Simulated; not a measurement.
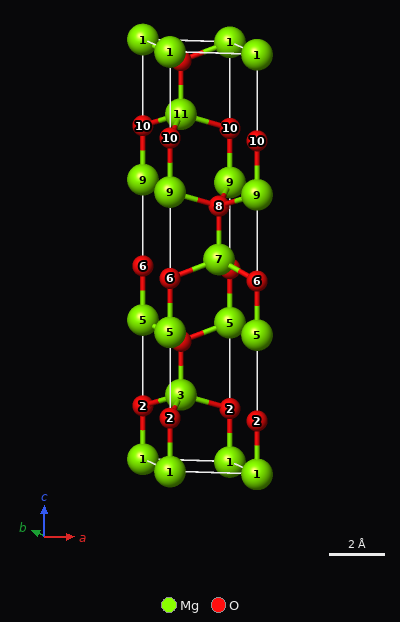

**Figure 1.** The structure as given in the input (ball-and-stick view of the cell of the calculation, seen slightly off an axis; atoms are numbered from 1 in the order of the input). Near neighbours in the crystal (not all of them lie inside the picture): Mg has 4 O at 1.99 to 2.02 Å; O has 4 Mg at 1.99 to 2.02 Å.

## Single-point calculation, with input and output: MgO

MgO (P3m1, 12 atoms in the cell), computed with DFT, PBE, plane waves, PAW, no spin polarisation.

The structure was built on a prototype by a generator; it need not be a known phase. Figures and captions count atoms from 1; the log counts them from 0 in places.

Input file
```yaml
crystal:
  lattice:
    - [3.2887618935, 0.0, 0.0]
    - [-1.6443809467, 2.8481513468, 0.0]
    - [0.0, 0.0, 15.6694128126]
  atoms:
    - { symbol: Mg, position: [0.0, 0.0, -0.0010648558] }
    - { symbol: O, position: [0.0, 0.0, 0.1262557741] }
    - { symbol: Mg, position: [0.3333333333, 0.6666666667, 0.1645815403] }
    - { symbol: O, position: [0.3333333333, 0.6666666667, 0.2919400004] }
    - { symbol: Mg, position: [0.0, 0.0, 0.3307887259] }
    - { symbol: O, position: [0.0, 0.0, 0.4594164476] }
    - { symbol: Mg, position: [0.6666666667, 0.3333333333, 0.498942957] }
    - { symbol: O, position: [0.6666666667, 0.3333333333, 0.6262982416] }
    - { symbol: Mg, position: [0.0, 0.0, 0.6651488344] }
    - { symbol: O, position: [0.0, 0.0, 0.7937796752] }
    - { symbol: Mg, position: [0.3333333333, 0.6666666667, 0.8332974452] }
    - { symbol: O, position: [0.3333333333, 0.6666666667, 0.9606152142] }
basis:
  ecutwfc: 420
kpoints:
  mp_grid: { grid: [10, 10, 2] }
hamiltonian:
  xc: pbe
scf:
  occupations: { method: gaussian, width: 0.02 }
output:
  forces: true
  eigenvalues: true
  stress: true
```

Command:
```bash
dft run input.yaml --threads 1 --pin off --max-ram 2560MiB --backend cpu --events-out ev --progress --plain --runs-dir out
```

Log
```
Engine: dft, x86_64-unknown-linux-gnu
Pseudopotentials: kind: paw
Pseudopotential: Mg, paw, valence charge 10, recommended cutoff 420 eV (normal), Mg.paw
Pseudopotential: O, paw, valence charge 6, recommended cutoff 420 eV (normal), O.paw
Functional definition: PBE
  parameter kappa = 0.804
  parameter beta = 0.06672455060314922
  exchange = pbe_x(kappa = kappa, mu = beta*pi^2/3)
  correlation = pbe_c(beta = beta)
Crystal: 12 atoms, lattice volume = 146.774 Å³
Basis set: ecut = 420 eV, 2933 PW (Γ), exchange–correlation on 48×48×216 points (8 copies of the dense FFT grid, shifted against one another)
Bands: 60, of which v1, the nominal top of the filled ones, is band 48 counted from 1 (47 counted from 0)
Symmetry: 6 space group operations
Space group: P3m1 (ITA 156), of the structure as read, at distance tolerance 5.3e-5 Å
k-points: 28 of 200 (time reversal used)
Non-local potential: Mg, projectors of the file, l = 0: 3, l = 1: 2, l = 2: 1
Non-local potential: O, projectors of the file, l = 0: 2, l = 1: 2, l = 2: 1
PAW form: soft (Blöchl's): semilocal exchange-correlation on the pseudo side does not see the compensation charge
PAW one-centre angular grid: Mg, 110 points (default); XC on 64 Gauss nodes
PAW one-centre angular grid: O, 110 points (default); XC on 64 Gauss nodes
Initial density: superposition of atomic densities (neutral atoms: chi_scale 0, normalization atom), corrected by the library's trained network
Initial wavefunctions: pseudopotential atomic-orbital guess
Functional: x = pbe(κ = 0.804, μ = 0.2195149727645171), c = pbe(β = 0.06672455060314922)
SCF iter   1: F=—  HF=-14963.867120 eV  |F-HF|=—  |Δ(HF+E_count)|=         —  Δρ=1.31e-3  dr2=2.84e-3  ethr=1.77e-3  ⟨swp⟩=6.4  Hψ=6835  notcnv=0  defer=25
preconditioner: auto → Resta (q_TF=auto, 2.542 Å⁻¹)  ε∞=3.3  [insulator: Δε(μ)=3.436 eV  Ē_g=13.897 eV  σ=0.020 eV  W_gap=1.00  n_scr=54 (ndim 8)  ℏωp=21.2 eV  f_vac=0.026  D(μ)=0.00/eV (n_scr^D=0)  ε∞_Penn≈3.3]
SCF iter   2: F=—  HF=-14963.866485 eV  |F-HF|=—  |Δ(HF+E_count)|=   6.35e-4  Δρ=5.06e-4  dr2=3.84e-4  ethr=2.96e-6  ⟨swp⟩=2.6  Hψ=3008  notcnv=0  defer=165
SCF iter   3: F=—  HF=-14963.866498 eV  |F-HF|=—  |Δ(HF+E_count)|=   1.29e-5  Δρ=2.53e-4  dr2=1.30e-4  ethr=4.00e-7  ⟨swp⟩=2.0  Hψ=2109  notcnv=0  defer=81
automatic band count: iteration 3 solves 57 bands in place of 60: the levels show a gap, and the empty bands left out lie too high to hold charge; the band table lists the bands solved (type scf.n_extra_bands for more)
SCF iter   4: F=—  HF=-14963.866587 eV  |F-HF|=—  |Δ(HF+E_count)|=   8.84e-5  Δρ=6.68e-5  dr2=6.02e-6  ethr=1.36e-7  ⟨swp⟩=2.0  Hψ=2179  notcnv=0  defer=81
SCF iter   5: F=—  HF=-14963.867351 eV  |F-HF|=—  |Δ(HF+E_count)|=   7.64e-4  Δρ=5.39e-5  dr2=3.26e-6  ethr=6.27e-9  ⟨swp⟩=2.0  Hψ=2859  notcnv=0  defer=81
SCF iter   6: F=—  HF=-14963.867350 eV  |F-HF|=—  |Δ(HF+E_count)|=   4.60e-7  Δρ=1.20e-5  dr2=1.27e-7  ethr=3.40e-9  ⟨swp⟩=2.0  Hψ=2115  notcnv=0  defer=81
SCF iter   7: F=-14963.867350 eV  HF=-14963.867350 eV  |F-HF|=1.06e-8  |Δ(HF+E_count)|=   3.75e-8  Δρ=3.74e-6  dr2=1.83e-8  ethr=1.04e-10  ⟨swp⟩=8.7  Hψ=6239  notcnv=0
SCF 1 converged in 7 iterations: F = -14963.867350 eV  dr2 = 1.83e-8
  greatest PAW one-centre occupation: 1.000 electrons in one spin orbital (limit 2), on the Mg atom at site 0 (counted from 0), in its partial waves of l = 0
SCF converged after 7 iterations
Free energy (F): -14963.867350 eV
Harris-Foulkes:  -14963.867350 eV  (|F-HF|=1.06e-8)
Internal energy: -14963.867350 eV  (E = F + TS)
E sigma→0 (E₀):  -14963.867350 eV
Fermi energy:    6.264149 eV
--- Per-component energies (eV) ---
  E_band       = -2041.046659
  E_kinetic    = 1521.348024
  E_local      = -11310.278717  (includes V_loc(G=0)·N_el)
  E_nonlocal   = 858.046362
  E_hartree    = 4032.659111
  E_xc         = -626.031621
  E_vxc        = -801.524744  (∫ρ·V_xc dr)
  E_paw        = -2699.546662  (= ΣΔE_a)
  E_vpaw       = -373.968464  (= ΣTr[D̂ρ^β])
  E_aug_tail   = 0.014971  (compensation charges beyond the density's cutoff)
  E_ewald      = -6740.078819
  E_smearing   = -0.000000  (= −TS)
  E_closure    = -0.000000  (closes the sum)
  Σ components = -14963.867350   (vs F -14963.867350, Δ=0.00e0)
--- Forces (eV/Å), atoms counted from 1 ---
  atom   1  Mg    -0.00000000    -0.00000000    -0.00022163
  atom   2  O     -0.00000000    -0.00000000     0.00076233
  atom   3  Mg    -0.00000000     0.00000000    -0.00072976
  atom   4  O      0.00000000     0.00000000    -0.00034713
  atom   5  Mg    -0.00000000    -0.00000000     0.00101561
  atom   6  O      0.00000000     0.00000000     0.00042859
  atom   7  Mg    -0.00000000    -0.00000000    -0.00063685
  atom   8  O     -0.00000000    -0.00000000    -0.00050197
  atom   9  Mg    -0.00000000     0.00000000     0.00083283
  atom  10  O      0.00000000    -0.00000000    -0.00057000
  atom  11  Mg     0.00000000     0.00000000     0.00010854
  atom  12  O      0.00000000     0.00000000    -0.00019132
  max |Σ_I F_I| component: 5.08e-5 eV/Å
--- Stress (GPa, compression-positive) ---
       -0.004065       0.000000      -0.000000
        0.000000      -0.004065       0.000000
       -0.000000       0.000000       0.015840
  P = ⅓ Tr σ = 0.0026 GPa (0.026 kbar)
--- Band table (eV; the first three rows and the last of 28) ---
  k-point 0: bands = ["-67.3216", "-67.2767", "-67.2612", "-67.2143", "-67.1693", "-67.1543", "-34.0966", "-34.0674", "-34.0674", "-34.0464", "-34.0287", "-34.0231", "-34.0231", "-34.0088", "-34.0088", "-33.9861", "-33.9601", "-33.9601", "-33.9418", "-33.9168", "-33.9158", "-33.9158", "-33.9018", "-33.9018", "-11.4261", "-11.2514", "-11.2152", "-10.9135", "-10.8840", "-10.6935", "1.4994", "2.0398", "2.0784", "3.4277", "3.4628", "4.0935", "4.0935", "4.1831", "4.1831", "4.2261", "4.2261", "4.2919", "4.2919", "4.3362", "4.3362", "4.4196", "4.4196", "4.5413", "7.9870", "9.2932", "9.3313", "11.4012", "11.4572", "12.9961", "14.3016", "15.9989", "16.1377"]
  k-point 1: bands = ["-67.3216", "-67.2767", "-67.2612", "-67.2143", "-67.1693", "-67.1543", "-34.0966", "-34.0674", "-34.0674", "-34.0465", "-34.0287", "-34.0231", "-34.0231", "-34.0088", "-34.0088", "-33.9861", "-33.9601", "-33.9601", "-33.9418", "-33.9168", "-33.9158", "-33.9158", "-33.9018", "-33.9018", "-11.4121", "-11.3221", "-11.0728", "-11.0648", "-10.7992", "-10.7127", "1.5965", "1.6974", "2.6627", "2.7042", "4.0943", "4.0943", "4.1402", "4.1754", "4.1754", "4.2299", "4.2528", "4.2528", "4.2646", "4.2646", "4.3454", "4.3454", "4.4182", "4.4182", "8.3517", "8.4482", "10.3300", "10.4103", "12.3665", "12.4523", "14.8507", "15.0228", "17.2600"]
  k-point 2: bands = ["-67.3214", "-67.2766", "-67.2610", "-67.2142", "-67.1692", "-67.1541", "-34.0961", "-34.0701", "-34.0679", "-34.0460", "-34.0285", "-34.0256", "-34.0236", "-34.0114", "-34.0094", "-33.9858", "-33.9627", "-33.9607", "-33.9413", "-33.9196", "-33.9164", "-33.9156", "-33.9043", "-33.9024", "-11.3764", "-11.2071", "-11.1708", "-10.8841", "-10.8541", "-10.6713", "1.5983", "2.0810", "2.1178", "3.2697", "3.2969", "3.8785", "3.9522", "4.0337", "4.0435", "4.0718", "4.1330", "4.1759", "4.2502", "4.2752", "4.2828", "4.3137", "4.4132", "4.5212", "8.4706", "9.5934", "9.6327", "11.5879", "11.6542", "13.2705", "14.1976", "15.8944", "16.0877"]
  k-point 27: bands = ["-67.3199", "-67.2750", "-67.2594", "-67.2126", "-67.1676", "-67.1526", "-34.0915", "-34.0906", "-34.0814", "-34.0462", "-34.0419", "-34.0369", "-34.0305", "-34.0260", "-34.0227", "-33.9833", "-33.9814", "-33.9740", "-33.9407", "-33.9358", "-33.9300", "-33.9223", "-33.9155", "-33.9153", "-10.7330", "-10.6784", "-10.6241", "-10.6125", "-10.5687", "-10.5051", "2.0885", "2.1245", "2.1990", "2.2474", "2.5182", "2.5777", "2.6281", "2.7579", "2.8856", "3.0713", "3.2011", "3.3283", "3.6581", "3.7061", "3.9215", "4.0092", "4.1458", "4.2356", "12.2750", "12.3841", "12.8184", "12.9051", "12.9382", "13.0146", "14.3378", "14.5110", "14.5584"]
```

Key numbers

```tsv
quantity	value
outcome	converged
space group (tolerance 0.01 Å)	P3m1 (156)
electrons treated	96
free energy	−14963.8674 eV
Fermi energy	6.264 eV
gap on the k-point mesh	3.45 eV
pressure	0.00 GPa
largest force (length of the vector)	0.001 eV/Å
hardware	1 thread of AMD EPYC (Zen 3), 189 GiB of memory available, shared host
wall time	33 s
peak memory	0.46 GiB
```

Notes

Settings chosen away from the usual ones: kpoints.mp_grid.grid set to [10, 10, 2] (from [12, 12, 2]). These settings are looser than, or depart from, a standard set-up, so the numbers are not reference values for this system.
